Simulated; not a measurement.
Molecular dynamics of C2H10FNSi (part 1 of 3)

C2H10FNSi, computed with RKS PBE-D4/def2-SVP.

It belongs to a series of runs on one base structure; here: dynamics from the highest image of the converged band.

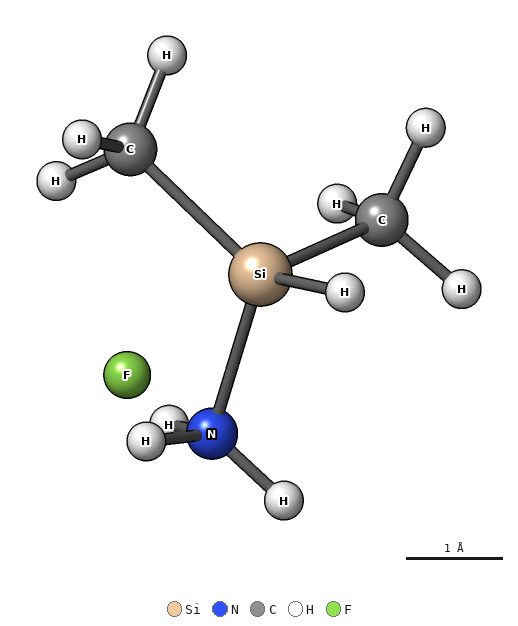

**Figure 1.** The starting structure (ball-and-stick view, seen at a tilt). Bond lengths as drawn: C–H 1.11 Å, C–Si 1.89 to 1.92 Å, H–N 1.03 to 1.17 Å, H–Si 1.50 Å and N–Si 1.93 Å.

**Input**
```yaml
crystal:
  periodic: [false, false, false]
  atoms:
    - { symbol: Si, position_ang: [0.422894, 0.329731, 0.131665] }
    - { symbol: "N", position_ang: [0.688563, -1.577531, 0.087523] }
    - { symbol: C, position_ang: [-0.104949, 0.550623, -1.702383] }
    - { symbol: C, position_ang: [-1.113611, 0.832874, 1.103105] }
    - { symbol: H, position_ang: [1.709322, 1.102544, 0.171512] }
    - { symbol: H, position_ang: [0.971245, -1.404642, 1.208845] }
    - { symbol: F, position_ang: [1.092707, -0.388812, 1.990919] }
    - { symbol: H, position_ang: [1.452028, -1.896471, -0.522036] }
    - { symbol: H, position_ang: [-0.152997, -2.12918, -0.122133] }
    - { symbol: H, position_ang: [-0.280548, 1.628007, -1.912717] }
    - { symbol: H, position_ang: [-1.048616, 0.015796, -1.947341] }
    - { symbol: H, position_ang: [0.673219, 0.208269, -2.418376] }
    - { symbol: H, position_ang: [-1.738185, 1.563909, 0.551193] }
    - { symbol: H, position_ang: [-0.833969, 1.23312, 2.094926] }
    - { symbol: H, position_ang: [-1.737303, -0.068239, 1.285399] }
basis:
  gaussian: { orbitals: def2-SVP }
hamiltonian:
  xc: pbe
  dispersion: d4
md:
  timestep: 0.5
  n_steps: 200
  ensemble: nve
  temperature: 300.0
  initial_velocities: maxwell_boltzmann
  seed: 9850
```

Launched with:
```bash
dft run input.yaml --threads 4 --pin off --max-ram 5120MiB --backend cpu --events-out ev --progress --plain --runs-dir out
```

**The program's output**
```
Engine: dft, aarch64-unknown-linux-gnu
Functional definition: PBE
  parameter kappa = 0.804
  parameter beta = 0.06672455060314922
  exchange = pbe_x(kappa = kappa, mu = beta*pi^2/3)
  correlation = pbe_c(beta = beta)
1412 factors; their error is unknown
mean field evaluation 1: about -14286.2122 eV, gradient 8.8e1 eV
mean field evaluation 2: about -14262.8476 eV, gradient 1.3e2 eV
mean field evaluation 4: about -14303.3805 eV, gradient 7.1e0 eV
mean field evaluation 8: about -14303.4969 eV, gradient 2.8e-1 eV
mean field evaluation 16: about -14303.4201 eV, gradient 3.4e-4 eV
mean field -14303.42011092 eV, -525.6409938698 hartree, gradient 1.2e-5 eV, S^2 0.000000; 0 other end points of the search recorded, 0 dependent functions left out
the calculation of the forces begins
reference -14303.42014741 eV, -525.6409952109 hartree; 26, 26 occupied and 98, 98 virtual orbitals, 1412 factors
md step     0: t =     0.00 fs  T =   300.0 K  F+E_penalty+E_count = -14303.71323192 eV  E_kin = 0.504114 eV  conserved = -14303.20911793 eV  (29 SCF iters)
these checks for a lower state are left out or cut short: starts, cluster_reference, orbital_swaps, neighbouring_geometries, increment
1412 factors; their error is unknown
mean field -14303.41277302 eV, -525.6407242072 hartree, gradient 1.1e-5 eV, S^2 0.000000; 0 other end points of the search recorded, 0 dependent functions left out
the calculation of the forces begins
reference -14303.41280951 eV, -525.6407255481 hartree; 26, 26 occupied and 98, 98 virtual orbitals, 1412 factors
md step     1: t =     0.50 fs  T =   295.6 K  F+E_penalty+E_count = -14303.70580672 eV  E_kin = 0.496793 eV  conserved = -14303.20901336 eV  (31 SCF iters, 3 dispersion substeps)
[... from here on the SCF iterations and repeated set-up lines of each step are left out, up to the last step ...]
md step     2: t =     1.00 fs  T =   283.4 K  F+E_penalty+E_count = -14303.68505895 eV  E_kin = 0.476266 eV  conserved = -14303.20879271 eV  (30 SCF iters, 3 dispersion substeps)
md step     3: t =     1.50 fs  T =   265.3 K  F+E_penalty+E_count = -14303.65436233 eV  E_kin = 0.445847 eV  conserved = -14303.20851525 eV  (31 SCF iters, 3 dispersion substeps)
md step     4: t =     2.00 fs  T =   243.9 K  F+E_penalty+E_count = -14303.61803361 eV  E_kin = 0.409791 eV  conserved = -14303.20824269 eV  (31 SCF iters, 3 dispersion substeps)
md step     5: t =     2.50 fs  T =   221.6 K  F+E_penalty+E_count = -14303.58035852 eV  E_kin = 0.372334 eV  conserved = -14303.20802440 eV  (31 SCF iters, 3 dispersion substeps)
md step     6: t =     3.00 fs  T =   200.5 K  F+E_penalty+E_count = -14303.54480296 eV  E_kin = 0.336914 eV  conserved = -14303.20788851 eV  (31 SCF iters, 3 dispersion substeps)
md step     7: t =     3.50 fs  T =   181.9 K  F+E_penalty+E_count = -14303.51355613 eV  E_kin = 0.305717 eV  conserved = -14303.20783925 eV  (31 SCF iters, 3 dispersion substeps)
md step     8: t =     4.00 fs  T =   166.4 K  F+E_penalty+E_count = -14303.48744726 eV  E_kin = 0.279586 eV  conserved = -14303.20786098 eV  (31 SCF iters, 3 dispersion substeps)
md step     9: t =     4.50 fs  T =   153.7 K  F+E_penalty+E_count = -14303.46618643 eV  E_kin = 0.258262 eV  conserved = -14303.20792394 eV  (31 SCF iters, 3 dispersion substeps)
md step    10: t =     5.00 fs  T =   143.3 K  F+E_penalty+E_count = -14303.44883461 eV  E_kin = 0.240843 eV  conserved = -14303.20799163 eV  (32 SCF iters, 3 dispersion substeps)
md step    11: t =     5.50 fs  T =   134.7 K  F+E_penalty+E_count = -14303.43438509 eV  E_kin = 0.226357 eV  conserved = -14303.20802782 eV  (32 SCF iters, 3 dispersion substeps)
md step    12: t =     6.00 fs  T =   127.5 K  F+E_penalty+E_count = -14303.42233219 eV  E_kin = 0.214326 eV  conserved = -14303.20800615 eV  (32 SCF iters, 3 dispersion substeps)
md step    13: t =     6.50 fs  T =   122.1 K  F+E_penalty+E_count = -14303.41308024 eV  E_kin = 0.205161 eV  conserved = -14303.20791932 eV  (32 SCF iters, 3 dispersion substeps)
md step    14: t =     7.00 fs  T =   119.2 K  F+E_penalty+E_count = -14303.40803902 eV  E_kin = 0.200251 eV  conserved = -14303.20778806 eV  (31 SCF iters, 3 dispersion substeps)
md step    15: t =     7.50 fs  T =   120.0 K  F+E_penalty+E_count = -14303.40928333 eV  E_kin = 0.201623 eV  conserved = -14303.20766065 eV  (31 SCF iters, 3 dispersion substeps)
md step    16: t =     8.00 fs  T =   125.7 K  F+E_penalty+E_count = -14303.41879191 eV  E_kin = 0.211193 eV  conserved = -14303.20759932 eV  (32 SCF iters, 3 dispersion substeps)
md step    17: t =     8.50 fs  T =   136.8 K  F+E_penalty+E_count = -14303.43748938 eV  E_kin = 0.229835 eV  conserved = -14303.20765445 eV  (31 SCF iters, 3 dispersion substeps)
md step    18: t =     9.00 fs  T =   152.7 K  F+E_penalty+E_count = -14303.46448939 eV  E_kin = 0.256653 eV  conserved = -14303.20783619 eV  (30 SCF iters, 3 dispersion substeps)
md step    19: t =     9.50 fs  T =   171.9 K  F+E_penalty+E_count = -14303.49693705 eV  E_kin = 0.288829 eV  conserved = -14303.20810820 eV  (31 SCF iters, 3 dispersion substeps)
md step    20: t =    10.00 fs  T =   191.7 K  F+E_penalty+E_count = -14303.53058031 eV  E_kin = 0.322181 eV  conserved = -14303.20839947 eV  (31 SCF iters, 3 dispersion substeps)
md step    21: t =    10.50 fs  T =   209.6 K  F+E_penalty+E_count = -14303.56086468 eV  E_kin = 0.352230 eV  conserved = -14303.20863419 eV  (31 SCF iters, 3 dispersion substeps)
md step    22: t =    11.00 fs  T =   223.4 K  F+E_penalty+E_count = -14303.58410390 eV  E_kin = 0.375342 eV  conserved = -14303.20876189 eV  (31 SCF iters, 3 dispersion substeps)
md step    23: t =    11.50 fs  T =   231.8 K  F+E_penalty+E_count = -14303.59828816 eV  E_kin = 0.389520 eV  conserved = -14303.20876862 eV  (31 SCF iters, 3 dispersion substeps)
md step    24: t =    12.00 fs  T =   234.9 K  F+E_penalty+E_count = -14303.60331609 eV  E_kin = 0.394640 eV  conserved = -14303.20867619 eV  (31 SCF iters, 3 dispersion substeps)
md step    25: t =    12.50 fs  T =   233.4 K  F+E_penalty+E_count = -14303.60067370 eV  E_kin = 0.392146 eV  conserved = -14303.20852736 eV  (31 SCF iters, 3 dispersion substeps)
md step    26: t =    13.00 fs  T =   228.8 K  F+E_penalty+E_count = -14303.59277118 eV  E_kin = 0.384402 eV  conserved = -14303.20836872 eV  (31 SCF iters, 3 dispersion substeps)
md step    27: t =    13.50 fs  T =   222.6 K  F+E_penalty+E_count = -14303.58220810 eV  E_kin = 0.373972 eV  conserved = -14303.20823569 eV  (31 SCF iters, 3 dispersion substeps)
md step    28: t =    14.00 fs  T =   216.1 K  F+E_penalty+E_count = -14303.57120161 eV  E_kin = 0.363058 eV  conserved = -14303.20814386 eV  (31 SCF iters, 3 dispersion substeps)
md step    29: t =    14.50 fs  T =   210.2 K  F+E_penalty+E_count = -14303.56130634 eV  E_kin = 0.353213 eV  conserved = -14303.20809349 eV  (31 SCF iters, 3 dispersion substeps)
md step    30: t =    15.00 fs  T =   205.5 K  F+E_penalty+E_count = -14303.55339985 eV  E_kin = 0.345325 eV  conserved = -14303.20807457 eV  (31 SCF iters, 3 dispersion substeps)
md step    31: t =    15.50 fs  T =   202.2 K  F+E_penalty+E_count = -14303.54782409 eV  E_kin = 0.339747 eV  conserved = -14303.20807737 eV  (30 SCF iters, 3 dispersion substeps)
md step    32: t =    16.00 fs  T =   200.2 K  F+E_penalty+E_count = -14303.54454427 eV  E_kin = 0.336448 eV  conserved = -14303.20809592 eV  (31 SCF iters, 3 dispersion substeps)
md step    33: t =    16.50 fs  T =   199.5 K  F+E_penalty+E_count = -14303.54328006 eV  E_kin = 0.335159 eV  conserved = -14303.20812139 eV  (30 SCF iters, 3 dispersion substeps)
md step    34: t =    17.00 fs  T =   199.7 K  F+E_penalty+E_count = -14303.54367825 eV  E_kin = 0.335542 eV  conserved = -14303.20813637 eV  (32 SCF iters, 3 dispersion substeps)
md step    35: t =    17.50 fs  T =   200.8 K  F+E_penalty+E_count = -14303.54559457 eV  E_kin = 0.337477 eV  conserved = -14303.20811782 eV  (32 SCF iters, 3 dispersion substeps)
md step    36: t =    18.00 fs  T =   203.1 K  F+E_penalty+E_count = -14303.54941811 eV  E_kin = 0.341363 eV  conserved = -14303.20805474 eV  (32 SCF iters, 3 dispersion substeps)
md step    37: t =    18.50 fs  T =   207.2 K  F+E_penalty+E_count = -14303.55619694 eV  E_kin = 0.348232 eV  conserved = -14303.20796483 eV  (31 SCF iters, 3 dispersion substeps)
md step    38: t =    19.00 fs  T =   213.9 K  F+E_penalty+E_count = -14303.56733171 eV  E_kin = 0.359436 eV  conserved = -14303.20789565 eV  (30 SCF iters, 3 dispersion substeps)
md step    39: t =    19.50 fs  T =   223.7 K  F+E_penalty+E_count = -14303.58384321 eV  E_kin = 0.375942 eV  conserved = -14303.20790135 eV  (30 SCF iters, 3 dispersion substeps)
md step    40: t =    20.00 fs  T =   236.6 K  F+E_penalty+E_count = -14303.60555824 eV  E_kin = 0.397547 eV  conserved = -14303.20801097 eV  (30 SCF iters, 3 dispersion substeps)
md step    41: t =    20.50 fs  T =   251.4 K  F+E_penalty+E_count = -14303.63069967 eV  E_kin = 0.422495 eV  conserved = -14303.20820419 eV  (31 SCF iters, 3 dispersion substeps)
md step    42: t =    21.00 fs  T =   266.5 K  F+E_penalty+E_count = -14303.65620584 eV  E_kin = 0.447786 eV  conserved = -14303.20841967 eV  (31 SCF iters, 3 dispersion substeps)
md step    43: t =    21.50 fs  T =   279.8 K  F+E_penalty+E_count = -14303.67868131 eV  E_kin = 0.470098 eV  conserved = -14303.20858296 eV  (31 SCF iters, 3 dispersion substeps)
md step    44: t =    22.00 fs  T =   289.8 K  F+E_penalty+E_count = -14303.69554504 eV  E_kin = 0.486904 eV  conserved = -14303.20864075 eV  (32 SCF iters, 3 dispersion substeps)
md step    45: t =    22.50 fs  T =   295.9 K  F+E_penalty+E_count = -14303.70585723 eV  E_kin = 0.497276 eV  conserved = -14303.20858112 eV  (31 SCF iters, 3 dispersion substeps)
md step    46: t =    23.00 fs  T =   298.8 K  F+E_penalty+E_count = -14303.71050886 eV  E_kin = 0.502074 eV  conserved = -14303.20843483 eV  (31 SCF iters, 3 dispersion substeps)
md step    47: t =    23.50 fs  T =   299.6 K  F+E_penalty+E_count = -14303.71176268 eV  E_kin = 0.503506 eV  conserved = -14303.20825628 eV  (31 SCF iters, 3 dispersion substeps)
md step    48: t =    24.00 fs  T =   300.1 K  F+E_penalty+E_count = -14303.71239721 eV  E_kin = 0.504293 eV  conserved = -14303.20810449 eV  (32 SCF iters, 3 dispersion substeps)
md step    49: t =    24.50 fs  T =   301.6 K  F+E_penalty+E_count = -14303.71478319 eV  E_kin = 0.506760 eV  conserved = -14303.20802285 eV  (31 SCF iters, 3 dispersion substeps)
md step    50: t =    25.00 fs  T =   304.8 K  F+E_penalty+E_count = -14303.72019357 eV  E_kin = 0.512164 eV  conserved = -14303.20802930 eV  (30 SCF iters, 3 dispersion substeps)
md step    51: t =    25.50 fs  T =   309.7 K  F+E_penalty+E_count = -14303.72850960 eV  E_kin = 0.520394 eV  conserved = -14303.20811577 eV  (30 SCF iters, 3 dispersion substeps)
md step    52: t =    26.00 fs  T =   315.5 K  F+E_penalty+E_count = -14303.73833887 eV  E_kin = 0.530084 eV  conserved = -14303.20825469 eV  (31 SCF iters, 3 dispersion substeps)
md step    53: t =    26.50 fs  T =   320.8 K  F+E_penalty+E_count = -14303.74745145 eV  E_kin = 0.539044 eV  conserved = -14303.20840791 eV  (31 SCF iters, 3 dispersion substeps)
md step    54: t =    27.00 fs  T =   324.2 K  F+E_penalty+E_count = -14303.75339400 eV  E_kin = 0.544859 eV  conserved = -14303.20853471 eV  (30 SCF iters, 3 dispersion substeps)
md step    55: t =    27.50 fs  T =   324.7 K  F+E_penalty+E_count = -14303.75414902 eV  E_kin = 0.545551 eV  conserved = -14303.20859830 eV  (29 SCF iters, 3 dispersion substeps)
md step    56: t =    28.00 fs  T =   321.4 K  F+E_penalty+E_count = -14303.74872513 eV  E_kin = 0.540153 eV  conserved = -14303.20857211 eV  (30 SCF iters, 3 dispersion substeps)
md step    57: t =    28.50 fs  T =   314.9 K  F+E_penalty+E_count = -14303.73756845 eV  E_kin = 0.529120 eV  conserved = -14303.20844801 eV  (29 SCF iters, 3 dispersion substeps)
md step    58: t =    29.00 fs  T =   306.1 K  F+E_penalty+E_count = -14303.72266673 eV  E_kin = 0.514422 eV  conserved = -14303.20824486 eV  (30 SCF iters, 3 dispersion substeps)
md step    59: t =    29.50 fs  T =   297.1 K  F+E_penalty+E_count = -14303.70722439 eV  E_kin = 0.499211 eV  conserved = -14303.20801307 eV  (30 SCF iters, 3 dispersion substeps)
md step    60: t =    30.00 fs  T =   289.8 K  F+E_penalty+E_count = -14303.69486556 eV  E_kin = 0.487042 eV  conserved = -14303.20782349 eV  (30 SCF iters, 3 dispersion substeps)
md step    61: t =    30.50 fs  T =   286.1 K  F+E_penalty+E_count = -14303.68852781 eV  E_kin = 0.480784 eV  conserved = -14303.20774377 eV  (30 SCF iters, 3 dispersion substeps)
md step    62: t =    31.00 fs  T =   286.6 K  F+E_penalty+E_count = -14303.68943149 eV  E_kin = 0.481626 eV  conserved = -14303.20780514 eV  (30 SCF iters, 3 dispersion substeps)
md step    63: t =    31.50 fs  T =   290.8 K  F+E_penalty+E_count = -14303.69661589 eV  E_kin = 0.488634 eV  conserved = -14303.20798199 eV  (30 SCF iters, 3 dispersion substeps)
md step    64: t =    32.00 fs  T =   297.0 K  F+E_penalty+E_count = -14303.70733980 eV  E_kin = 0.499140 eV  conserved = -14303.20819961 eV  (30 SCF iters, 3 dispersion substeps)
md step    65: t =    32.50 fs  T =   303.4 K  F+E_penalty+E_count = -14303.71822084 eV  E_kin = 0.509852 eV  conserved = -14303.20836923 eV  (29 SCF iters, 3 dispersion substeps)
md step    66: t =    33.00 fs  T =   308.4 K  F+E_penalty+E_count = -14303.72659438 eV  E_kin = 0.518166 eV  conserved = -14303.20842814 eV  (30 SCF iters, 3 dispersion substeps)
md step    67: t =    33.50 fs  T =   311.3 K  F+E_penalty+E_count = -14303.73148759 eV  E_kin = 0.523125 eV  conserved = -14303.20836274 eV  (30 SCF iters, 3 dispersion substeps)
md step    68: t =    34.00 fs  T =   312.8 K  F+E_penalty+E_count = -14303.73384885 eV  E_kin = 0.525642 eV  conserved = -14303.20820661 eV  (30 SCF iters, 3 dispersion substeps)
md step    69: t =    34.50 fs  T =   314.2 K  F+E_penalty+E_count = -14303.73605041 eV  E_kin = 0.528030 eV  conserved = -14303.20802027 eV  (30 SCF iters, 3 dispersion substeps)
md step    70: t =    35.00 fs  T =   317.2 K  F+E_penalty+E_count = -14303.74096524 eV  E_kin = 0.533100 eV  conserved = -14303.20786493 eV  (30 SCF iters, 3 dispersion substeps)
md step    71: t =    35.50 fs  T =   323.3 K  F+E_penalty+E_count = -14303.75101131 eV  E_kin = 0.543228 eV  conserved = -14303.20778321 eV  (30 SCF iters, 3 dispersion substeps)
md step    72: t =    36.00 fs  T =   333.1 K  F+E_penalty+E_count = -14303.76747232 eV  E_kin = 0.559682 eV  conserved = -14303.20779030 eV  (30 SCF iters, 3 dispersion substeps)
md step    73: t =    36.50 fs  T =   346.6 K  F+E_penalty+E_count = -14303.79024206 eV  E_kin = 0.582366 eV  conserved = -14303.20787569 eV  (30 SCF iters, 3 dispersion substeps)
md step    74: t =    37.00 fs  T =   363.0 K  F+E_penalty+E_count = -14303.81797353 eV  E_kin = 0.609962 eV  conserved = -14303.20801192 eV  (30 SCF iters, 3 dispersion substeps)
md step    75: t =    37.50 fs  T =   381.1 K  F+E_penalty+E_count = -14303.84850094 eV  E_kin = 0.640335 eV  conserved = -14303.20816545 eV  (30 SCF iters, 3 dispersion substeps)
md step    76: t =    38.00 fs  T =   399.4 K  F+E_penalty+E_count = -14303.87936965 eV  E_kin = 0.671064 eV  conserved = -14303.20830545 eV  (30 SCF iters, 3 dispersion substeps)
md step    77: t =    38.50 fs  T =   416.5 K  F+E_penalty+E_count = -14303.90833931 eV  E_kin = 0.699933 eV  conserved = -14303.20840592 eV  (29 SCF iters, 3 dispersion substeps)
md step    78: t =    39.00 fs  T =   431.7 K  F+E_penalty+E_count = -14303.93379558 eV  E_kin = 0.725346 eV  conserved = -14303.20844982 eV  (29 SCF iters, 3 dispersion substeps)
md step    79: t =    39.50 fs  T =   444.3 K  F+E_penalty+E_count = -14303.95502777 eV  E_kin = 0.746598 eV  conserved = -14303.20843014 eV  (31 SCF iters, 3 dispersion substeps)
md step    80: t =    40.00 fs  T =   454.6 K  F+E_penalty+E_count = -14303.97233428 eV  E_kin = 0.763979 eV  conserved = -14303.20835547 eV  (29 SCF iters, 3 dispersion substeps)
md step    81: t =    40.50 fs  T =   463.4 K  F+E_penalty+E_count = -14303.98687839 eV  E_kin = 0.778624 eV  conserved = -14303.20825403 eV  (29 SCF iters, 3 dispersion substeps)
md step    82: t =    41.00 fs  T =   471.4 K  F+E_penalty+E_count = -14304.00023907 eV  E_kin = 0.792068 eV  conserved = -14303.20817089 eV  (29 SCF iters, 3 dispersion substeps)
md step    83: t =    41.50 fs  T =   479.4 K  F+E_penalty+E_count = -14304.01371674 eV  E_kin = 0.805565 eV  conserved = -14303.20815161 eV  (29 SCF iters, 3 dispersion substeps)
md step    84: t =    42.00 fs  T =   487.6 K  F+E_penalty+E_count = -14304.02763882 eV  E_kin = 0.819419 eV  conserved = -14303.20822025 eV  (30 SCF iters, 3 dispersion substeps)
md step    85: t =    42.50 fs  T =   495.5 K  F+E_penalty+E_count = -14304.04100540 eV  E_kin = 0.832644 eV  conserved = -14303.20836181 eV  (30 SCF iters, 3 dispersion substeps)
md step    86: t =    43.00 fs  T =   501.8 K  F+E_penalty+E_count = -14304.05171780 eV  E_kin = 0.843192 eV  conserved = -14303.20852564 eV  (29 SCF iters, 3 dispersion substeps)
```

Cost: the PBE-D4/def2-SVP dynamics run behind this (15 atoms in its input) took 7.2 min on 4 threads of Arm Neoverse N1, with a peak memory of 0.17 GiB. The host was shared, so the time is rough. The program was a development build.
